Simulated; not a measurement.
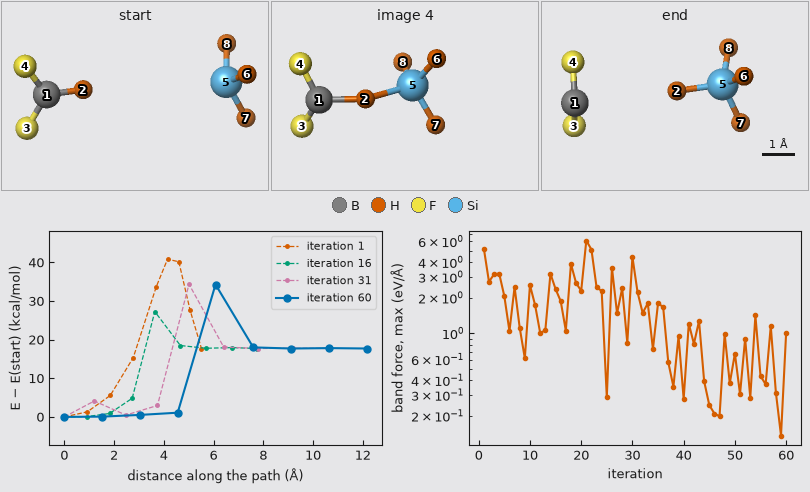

NEB run on BSiH4F2 (multiplicity 2), made up at the start of BHF2 and SiH3. Images are numbered from 0 (start) to 8 (end). The plot follows the band through its iterations. Style: ball-and-stick. Shown at a tilt.

Level of theory: UHF/def2-SVP. Run with 7 movable images; climbing image; force threshold 0.05 eV/Å; iteration limit 60; starting path through a guess of the saddle point.

Question: How did the profile develop, and is the result final?

Answer: The result isn't final. The band hadn't converged when the run stopped after 60 iterations. The largest component of the band force went from 5.2 to 1 eV/Å. The barrier read from it is provisional, though the highest image hardly moved in the last two iterations. The first iteration put the highest image at 40.9 kcal/mol. Forward barrier 34.3 kcal/mol, backward barrier 16.6 kcal/mol, with image 4 at the top; the reaction energy is +17.7 kcal/mol.

Limits of the set-up: the start holds two separate molecules, 4.6 Å apart at their closest, whose relative position is a soft coordinate and is computed without a dispersion correction; Hartree-Fock leaves out electron correlation.

The run took 5.1 min on 2 threads of Arm Neoverse V1 (shared host), peak memory 0.2 GiB.
